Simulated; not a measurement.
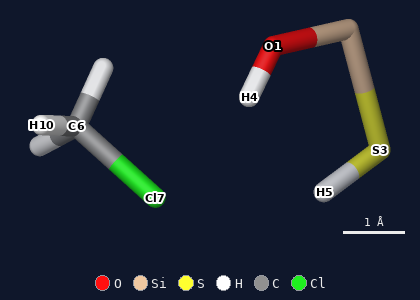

Figure 1. The structure as given in the input (stick view, seen at a tilt; atoms are numbered from 1 in the order of the input). Bond lengths as drawn: C–Cl 1.78 Å, C–H 1.09 Å, H–O 0.97 Å, H–S 1.33 Å, O–Si 1.61 Å and S–Si 2.20 Å.

**Single-point calculation, with input and output: CH₅ClOSSi**

CH₅ClOSSi, SMILES O[Si]S.CCl, computed with RPBE/6-31G*, RKS, dispersion D4.

The geometry comes from this level: GFN2-xTB.

Input:
```yaml
crystal:
  periodic: [false, false, false]
  atoms:
    - {symbol: O, position_ang: [0.420970, 0.132890, 1.674260]}
    - {symbol: Si, position_ang: [1.428640, 1.217250, 2.306410]}
    - {symbol: S, position_ang: [2.973760, 1.429170, 0.756170]}
    - {symbol: H, position_ang: [0.488000, -0.340970, 0.835310]}
    - {symbol: H, position_ang: [2.476080, 0.591870, -0.148560]}
    - {symbol: C, position_ang: [-1.703930, -0.567410, -1.063470]}
    - {symbol: Cl, position_ang: [0.001980, -1.008540, -1.299520]}
    - {symbol: H, position_ang: [-1.985950, 0.118440, -1.856280]}
    - {symbol: H, position_ang: [-1.804980, -0.095880, -0.090970]}
    - {symbol: H, position_ang: [-2.294580, -1.476820, -1.113350]}
basis:
  gaussian: {orbitals: "6-31G*"}
hamiltonian: {xc: {name: RPBE}, dispersion: d4}
```

Run on 1 thread of Intel Xeon @ 2.50GHz (Skylake/Cascade Lake), 189 GiB of memory available, shared host.

Run as:
```bash
dft run in.yaml --threads 1 --pin off --max-ram 2610MiB --events-out events.jsonl --progress --plain --runs-dir runs
```

The program's output:
```
Functional definition: RPBE
  name "RPBE"
  parameter kappa = 0.804
  parameter beta = 0.06672455060314922
  exchange = rpbe_x(kappa = kappa, mu = beta*pi^2/3)
  correlation = pbe_c(beta = beta)
1169 factors; their error is unknown
mean field evaluation 1: about -34389.3930 eV, gradient 6.5e1 eV
mean field evaluation 2: about -34343.5528 eV, gradient 1.5e2 eV
mean field evaluation 4: about -34397.1785 eV, gradient 1.2e1 eV
mean field evaluation 8: about -34397.5817 eV, gradient 1.0e-1 eV
mean field evaluation 16: about -34397.5007 eV, gradient 4.2e-4 eV
mean field -34397.50070957 eV, -1264.0848356132 hartree, gradient 4.5e-5 eV, S^2 0.000000; 0 other end points of the search recorded, 0 dependent functions left out
reference -34397.50074336 eV, -1264.0848368551 hartree; 33, 33 occupied and 64, 64 virtual orbitals, 1169 factors
Total energy: -34398.24520054 eV, -1264.1121951517 hartree
```

Key numbers:

- outcome: converged
- total energy: −1264.112195 hartree
- SCF energy: −1264.084837 hartree
- dispersion energy: −0.027358 hartree
- basis functions: 97
- SCF solution under orbital rotations: stable
- wall time: 5.7 s
- peak memory: 0.14 GiB
